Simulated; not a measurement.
**Density-of-states calculation, with input and output: GdRu2Si2 (part 1 of 2)**

System: GdRu2Si2 (I4/mmm, 5 atoms in the cell).
Method: DFT with PBE, PAW plane waves, Ueff = 2.49 eV on Gd f; Ueff = 2.78 eV on Ru d, spin-polarised.

The structure is a generated one, with these elements put on the sites of a known structure type; it need not be a known phase. It belongs to a series of runs on one base structure; here: another self-consistent electronic state. Figures and captions count atoms from 1; the log counts them from 0 in places.

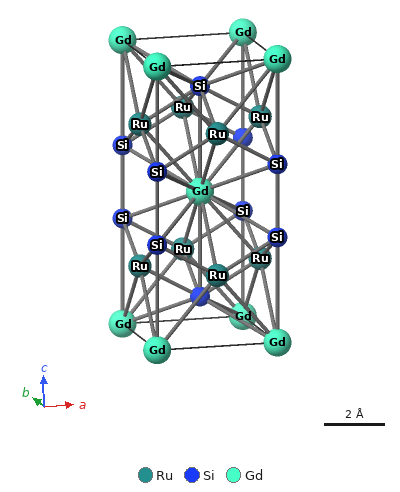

**Figure 1.** The input geometry (ball-and-stick view of the cell 2 times as large as that of the calculation, set on its symmetry axes, seen slightly off an axis).

## Input
```yaml
crystal:
  lattice:
    - [0.0, 4.23661764, 0.0]
    - [4.23661764, 0.0, 0.0]
    - [2.11830833, 2.11830833, -4.91966568]
  atoms:
    - { symbol: Ru, position: [0.75, 0.25, 0.5], spin: 4.46 }
    - { symbol: Ru, position: [0.25, 0.75, 0.5], spin: 4.46 }
    - { symbol: Si, position: [0.371, 0.371, 0.258] }
    - { symbol: Si, position: [0.629, 0.629, 0.742] }
    - { symbol: Gd, position: [0.0, 0.0, 0.0], spin: 0.0 }
  symmetry: { detect: false, time_reversal: true }
kpoints:
  mp_grid: { grid: [6, 6, 6], shift: [0, 0, 0] }
magnetization:
  spin_polarized: true
scf:
  occupations: { method: gaussian, width: 0.0176 }
  lower_state_search: "off"
  max_iter: 200
hamiltonian:
  pseudopotentials: { kind: paw }
  xc: pbe
  hubbard:
    projectors: all-electron-ortho-atomic
    sites:
      - { species: Gd, l: f, u_eff: 2.49 }
      - { species: Ru, l: d, u_eff: 2.78 }
basis:
  ecutwfc: 420
  fft_grid_basis: typed
output:
  forces: true
  stress: true
  eigenvalues: true
  bader: true
  populations: true
  elf: true
  write_potential: true
  volumetric_format: npy
  dos:
    e_range: [-12, 8]
    de: 0.05
    projected: { site_lists: { Gd: [Gd], Ru: [Ru], Si: [Si] } }
checkpoint:
  read: saved_state
```

Run on 1 thread of an Arm (aarch64) CPU, shared host.

## Output
```
Warning: checkpoint.read: basis.xc_grid differs: saved 1, current 2 (points along each axis for each point of the dense box; where the key is left out runs that use forces, runs that use the stress, dielectric runs by a finite field, finite-displacement phonons, runs of phonons.displacement_patterns under a GGA or a meta-GGA, phonons by method: dfpt, dielectric runs by the response, runs on support functions, runs on PAW files under a meta-GGA or a hybrid on one, runs at kind: all_electron or under a hybrid on a GGA, runs under a text's formulas of a gradient, and runs on PAW files that evaluate rPW86 or Becke's exchange or LYP's correlation can take a finer level, which can go by the root key accuracy; a number is taken as typed: the saved number, typed, holds this deck to the state's level, where the deck is accepted there); the SCF iterates at this deck's level from the saved density; a trajectory continued from that state goes on on another energy surface; basis.xc_grid: 1, typed and accepted, keeps it on the saved one
Ru: projections on atomic orbitals take those of the free atom [Ar 3d10] 4s2 4p6 4d7 5s1, of charge +0.00 (hamiltonian.pseudopotentials.projection_atoms); the dataset's partial waves leave at most 8.1e-6 of an orbital's norm unspanned inside its sphere
Si: projections on atomic orbitals take those of the free atom [Ne] 3s2 3p2, of charge +0.00 (hamiltonian.pseudopotentials.projection_atoms); the dataset's partial waves leave at most 6.1e-8 of an orbital's norm unspanned inside its sphere
Gd: projections on atomic orbitals take those of the free atom [Kr 4d10] 4f7 5s2 5p6 5d1 6s2, of charge +0.00 (hamiltonian.pseudopotentials.projection_atoms); the dataset's partial waves leave at most 2.5e-4 of an orbital's norm unspanned inside its sphere
Engine: dft, aarch64-unknown-linux-gnu
Pseudopotentials: kind: paw
Pseudopotential: Ru, paw, valence charge 16, recommended cutoff 420 eV (normal), Ru.paw
Pseudopotential: Si, paw, valence charge 4, recommended cutoff 420 eV (normal), Si.paw
Pseudopotential: Gd, paw, valence charge 18, recommended cutoff 420 eV (normal), Gd.paw
Functional definition: PBE
  parameter kappa = 0.804
  parameter beta = 0.06672455060314922
  exchange = pbe_x(kappa = kappa, mu = beta*pi^2/3)
  correlation = pbe_c(beta = beta)
Crystal: 5 atoms, lattice volume = 88.303 Å³
Basis set: ecut = 420 eV, 1713 PW (Γ), exchange–correlation on 60×60×80 points (8 copies of the dense FFT grid, shifted against one another)
Bands: 41, of which v1, the nominal top of the filled ones, is band 29 counted from 1 (28 counted from 0)
Symmetry: 1 space group operations
k-points: 112 of 216 (time reversal used)
Non-local potential: Ru, projectors of the file, l = 0: 3, l = 1: 2, l = 2: 2, l = 3: 1
Non-local potential: Si, projectors of the file, l = 0: 2, l = 1: 2, l = 2: 2
Non-local potential: Gd, projectors of the file, l = 0: 3, l = 1: 2, l = 2: 2, l = 3: 3
PAW form: soft (Blöchl's): semilocal exchange-correlation on the pseudo side does not see the compensation charge
PAW one-centre angular grid: Ru, 590 points (default); XC on 64 Gauss nodes
PAW one-centre angular grid: Si, 110 points (default); XC on 64 Gauss nodes
PAW one-centre angular grid: Gd, 590 points (default); XC on 64 Gauss nodes
Initial density: read from a saved state, or passed on in memory by an earlier SCF of this step, an earlier step, the calling program or the single point that the run made first
Starting moments: Σ|m| = 8.92 μB on 2 of 5 sites; this step starts from the density that it was given
Initial wavefunctions: pseudopotential atomic-orbital guess
Functional: x = pbe(κ = 0.804, μ = 0.2195149727645171), c = pbe(β = 0.06672455060314922)
iter 1 solved again at ethr=4.33e-5 eV; its pass at ethr=3.10e-3 eV (dr2=2.51e-2 eV) is discarded
SCF iter   1: F=—  HF=-22354.427803 eV  |F-HF|=—  |Δ(HF+E_count)|=         —  Δρ=9.96e-3 (↑9.96e-3 ↓9.37e-3)  dr2=2.15e-2  dr2_m=6.46e-2  M=1.269 μB ∫|m|=1.586 μB  β_m=0.30  ethr=4.33e-5  ⟨swp⟩=2.1  Hψ=49390  notcnv=0
preconditioner: auto → Kerker (q_TF=auto, 2.544 Å⁻¹)  [metal: Δε(μ)=0.006 eV  Ē_g=8.658 eV  σ=0.018 eV  W_gap=0.20  n_scr=30 (ndim 8)  ℏωp=25.0 eV  f_vac=0.000  D(μ)=5.01/eV (n_scr^D=36)]
spin=Collinear: Kerker preconditioning applied to the charge; magnetization (m = ρ↑ − ρ↓) channel mixes plain (no charge-response kernel on spin).
SCF iter   2: F=—  HF=-22354.711188 eV  |F-HF|=—  |Δ(HF+E_count)|=   2.83e-1  Δρ=9.23e-3 (↑9.23e-3 ↓6.70e-3)  dr2=5.02e-2  dr2_m=3.94e-2  M=1.133 μB ∫|m|=1.508 μB  β_m=1.00  ethr=3.70e-5  ⟨swp⟩=3.0  Hψ=18375  notcnv=0
SCF iter   3: F=—  HF=-22355.007057 eV  |F-HF|=—  |Δ(HF+E_count)|=   2.96e-1  Δρ=3.06e-3 (↑1.91e-3 ↓3.06e-3)  dr2=9.09e-3  dr2_m=7.41e-4  M=1.154 μB ∫|m|=1.517 μB  β_m=0.30  ethr=3.70e-5  ⟨swp⟩=3.0  Hψ=18908  notcnv=0  defer=710
SCF iter   4: F=—  HF=-22355.012023 eV  |F-HF|=—  |Δ(HF+E_count)|=   4.97e-3  Δρ=2.76e-3 (↑2.76e-3 ↓2.11e-3)  dr2=1.48e-3  dr2_m=3.51e-3  M=1.198 μB ∫|m|=1.538 μB  β_m=0.30  ethr=1.57e-5  ⟨swp⟩=2.3  Hψ=13657  notcnv=0  defer=1066
SCF iter   5: F=—  HF=-22355.016760 eV  |F-HF|=—  |Δ(HF+E_count)|=   4.74e-3  Δρ=2.27e-3 (↑2.27e-3 ↓1.11e-3)  dr2=1.24e-3  dr2_m=2.28e-3  M=1.206 μB ∫|m|=1.542 μB  β_m=0.30  ethr=2.54e-6  ⟨swp⟩=2.3  Hψ=13173  notcnv=0  defer=1066
SCF iter   6: F=—  HF=-22355.016889 eV  |F-HF|=—  |Δ(HF+E_count)|=   1.29e-4  Δρ=1.41e-3 (↑1.41e-3 ↓7.68e-4)  dr2=4.44e-4  dr2_m=9.48e-4  M=1.204 μB ∫|m|=1.540 μB  β_m=0.30  ethr=2.15e-6  ⟨swp⟩=2.0  Hψ=10110  notcnv=0  defer=1066
SCF iter   7: F=—  HF=-22355.017029 eV  |F-HF|=—  |Δ(HF+E_count)|=   1.40e-4  Δρ=6.07e-4 (↑3.71e-4 ↓6.07e-4)  dr2=8.34e-4  dr2_m=1.65e-5  M=1.183 μB ∫|m|=1.530 μB  β_m=0.30  ethr=7.65e-7  ⟨swp⟩=2.0  Hψ=12904  notcnv=0  defer=1066
SCF iter   8: F=—  HF=-22355.017038 eV  |F-HF|=—  |Δ(HF+E_count)|=   9.57e-6  Δρ=4.77e-4 (↑1.49e-4 ↓4.77e-4)  dr2=1.19e-4  dr2_m=7.15e-5  M=1.190 μB ∫|m|=1.534 μB  β_m=0.30  ethr=7.65e-7  ⟨swp⟩=2.0  Hψ=11987  notcnv=0  defer=1066
SCF iter   9: F=—  HF=-22355.017066 eV  |F-HF|=—  |Δ(HF+E_count)|=   2.77e-5  Δρ=3.75e-4 (↑1.03e-4 ↓3.75e-4)  dr2=1.02e-4  dr2_m=3.67e-5  M=1.191 μB ∫|m|=1.534 μB  β_m=0.30  ethr=2.06e-7  ⟨swp⟩=1.0  Hψ=8101  notcnv=0  defer=1066
Mixer restart at iter 9: flushing history
spin-set hold released at iteration 9 (site moments contracting): the magnetisation degrees of freedom join the quasi-Newton model from the next iteration; the mixer history was flushed
SCF iter  10: F=—  HF=-22355.017105 eV  |F-HF|=—  |Δ(HF+E_count)|=   3.93e-5  Δρ=9.40e-4 (↑9.40e-4 ↓2.94e-4)  dr2=5.59e-4  dr2_m=2.85e-4  M=1.206 μB ∫|m|=1.542 μB  β_m=0.17  ethr=1.77e-7  ⟨swp⟩=2.0  Hψ=12751  notcnv=0  defer=1066  recentre
SCF iter  11: F=—  HF=-22355.017076 eV  |F-HF|=—  |Δ(HF+E_count)|=   2.90e-5  Δρ=2.92e-4 (↑1.59e-4 ↓2.92e-4)  dr2=1.98e-5  dr2_m=3.93e-5  M=1.194 μB ∫|m|=1.535 μB  β_m=0.05  ethr=1.77e-7  ⟨swp⟩=2.0  Hψ=12069  notcnv=0  defer=1066
SCF iter  12: F=—  HF=-22355.017082 eV  |F-HF|=—  |Δ(HF+E_count)|=   6.22e-6  Δρ=2.41e-4 (↑1.88e-4 ↓2.41e-4)  dr2=3.48e-6  dr2_m=3.65e-5  M=1.196 μB ∫|m|=1.536 μB  β_m=0.16  ethr=3.42e-8  ⟨swp⟩=1.0  Hψ=8101  notcnv=0  defer=1066
SCF iter  13: F=—  HF=-22355.017099 eV  |F-HF|=—  |Δ(HF+E_count)|=   1.63e-5  Δρ=1.13e-4 (↑1.03e-4 ↓1.13e-4)  dr2=4.39e-7  dr2_m=9.31e-6  M=1.199 μB ∫|m|=1.538 μB  β_m=0.35  ethr=6.00e-9  ⟨swp⟩=2.0  Hψ=14148  notcnv=0  defer=1066
SCF iter  14: F=—  HF=-22355.017106 eV  |F-HF|=—  |Δ(HF+E_count)|=   6.89e-6  Δρ=2.35e-5 (↑1.63e-5 ↓2.35e-5)  dr2=2.09e-7  dr2_m=2.93e-7  M=1.202 μB ∫|m|=1.539 μB  β_m=0.67  ethr=7.57e-10  ⟨swp⟩=2.7  Hψ=14920  notcnv=0  defer=1066
SCF iter  15: F=—  HF=-22355.017107 eV  |F-HF|=—  |Δ(HF+E_count)|=   1.77e-6  Δρ=1.11e-4 (↑1.11e-4 ↓1.82e-5)  dr2=1.30e-5  dr2_m=2.54e-6  M=1.201 μB ∫|m|=1.538 μB  β_m=0.84  ethr=1.72e-10  ⟨swp⟩=13.8  Hψ=68673  notcnv=0  recentre
SCF iter  16: F=—  HF=-22355.017109 eV  |F-HF|=—  |Δ(HF+E_count)|=   1.37e-6  Δρ=1.31e-4 (↑1.31e-4 ↓2.25e-5)  dr2=1.86e-5  dr2_m=3.33e-6  M=1.200 μB ∫|m|=1.538 μB  β_m=0.70  ethr=3.60e-10  ⟨swp⟩=2.0  Hψ=14056  notcnv=0
SCF iter  17: F=—  HF=-22355.017110 eV  |F-HF|=—  |Δ(HF+E_count)|=   1.02e-6  Δρ=4.45e-5 (↑4.45e-5 ↓9.33e-6)  dr2=1.76e-6  dr2_m=4.05e-7  M=1.203 μB ∫|m|=1.539 μB  β_m=0.83  ethr=3.60e-10  ⟨swp⟩=2.1  Hψ=14205  notcnv=0
SCF iter  18: F=—  HF=-22355.017114 eV  |F-HF|=—  |Δ(HF+E_count)|=   4.63e-6  Δρ=1.07e-4 (↑1.07e-4 ↓1.63e-5)  dr2=1.24e-5  dr2_m=2.12e-6  M=1.204 μB ∫|m|=1.540 μB  β_m=0.97  ethr=3.60e-10  ⟨swp⟩=2.0  Hψ=14242  notcnv=0  recentre
SCF iter  19: F=—  HF=-22355.017113 eV  |F-HF|=—  |Δ(HF+E_count)|=   1.36e-6  Δρ=6.60e-5 (↑6.60e-5 ↓9.95e-6)  dr2=4.31e-6  dr2_m=8.40e-7  M=1.203 μB ∫|m|=1.540 μB  β_m=0.99  ethr=3.60e-10  ⟨swp⟩=2.0  Hψ=12707  notcnv=0
SCF iter  20: F=—  HF=-22355.017112 eV  |F-HF|=—  |Δ(HF+E_count)|=   8.56e-7  Δρ=5.01e-5 (↑5.01e-5 ↓9.76e-6)  dr2=2.62e-6  dr2_m=4.89e-7  M=1.203 μB ∫|m|=1.539 μB  β_m=0.99  ethr=3.60e-10  ⟨swp⟩=2.6  Hψ=12868  notcnv=0
SCF iter  21: F=—  HF=-22355.017110 eV  |F-HF|=—  |Δ(HF+E_count)|=   2.16e-6  Δρ=2.73e-5 (↑2.73e-5 ↓1.27e-5)  dr2=7.09e-7  dr2_m=2.09e-7  M=1.202 μB ∫|m|=1.539 μB  β_m=0.86  ethr=3.60e-10  ⟨swp⟩=2.0  Hψ=14163  notcnv=0
SCF iter  22: F=—  HF=-22355.017110 eV  |F-HF|=—  |Δ(HF+E_count)|=   1.49e-7  Δρ=1.14e-5 (↑1.14e-5 ↓6.09e-6)  dr2=1.72e-7  dr2_m=4.03e-8  M=1.202 μB ∫|m|=1.539 μB  β_m=1.00  ethr=3.60e-10  ⟨swp⟩=2.0  Hψ=14189  notcnv=0
SCF iter  23: F=—  HF=-22355.017110 eV  |F-HF|=—  |Δ(HF+E_count)|=   4.65e-7  Δρ=5.17e-5 (↑5.17e-5 ↓1.13e-5)  dr2=3.06e-6  dr2_m=5.11e-7  M=1.201 μB ∫|m|=1.539 μB  β_m=0.70  ethr=1.72e-10  ⟨swp⟩=10.6  Hψ=61718  notcnv=0  recentre
iter 24 did not close the SCF: its close was put off for a magnetic moment that had not settled (scf_convergence_deferred on its scf_iter line)
SCF iter  24: F=-22355.017110 eV  HF=-22355.017110 eV  |F-HF|=2.59e-8  |Δ(HF+E_count)|=   9.06e-8  Δρ=5.90e-6 (↑5.90e-6 ↓1.47e-6)  dr2=3.52e-8  dr2_m=7.95e-9  M=1.202 μB ∫|m|=1.539 μB  β_m=1.00  ethr=1.72e-10  ⟨swp⟩=6.6  Hψ=54266  notcnv=0
iter 25 did not close the SCF: its close was put off for a magnetic moment that had not settled (scf_convergence_deferred on its scf_iter line)
SCF iter  25: F=-22355.017110 eV  HF=-22355.017110 eV  |F-HF|=3.98e-8  |Δ(HF+E_count)|=   1.42e-7  Δρ=8.14e-6 (↑8.14e-6 ↓1.89e-6)  dr2=6.43e-8  dr2_m=1.40e-8  M=1.202 μB ∫|m|=1.539 μB  β_m=1.00  ethr=6.07e-11  ⟨swp⟩=6.3  Hψ=53467  notcnv=0
SCF iter  26: F=-22355.017110 eV  HF=-22355.017110 eV  |F-HF|=2.14e-9  |Δ(HF+E_count)|=   4.62e-9  Δρ=2.42e-6 (↑2.42e-6 ↓1.19e-6)  dr2=4.85e-9  dr2_m=1.21e-9  M=1.202 μB ∫|m|=1.539 μB  ethr=6.07e-11  ⟨swp⟩=6.0  Hψ=49455  notcnv=0
The SCF converged. Along the directions that its mixing steps explored, a Ritz value of the dielectric operator 1 − χ₀K read negative at each of the last 4 readings (its real part and the size of its imaginary part sum to between -0.56 and -0.56).
SCF 1 converged in 26 iterations: F = -22355.017110 eV  dr2 = 4.85e-9
  greatest PAW one-centre occupation: 0.999 electrons in one spin orbital (limit 2), on the Ru atom at site 0 (counted from 0), in its partial waves of l = 0
```

The run behind this (5 atoms in its input) took 6.5 min of wall time on one thread (processor not recorded). The program was a development build.
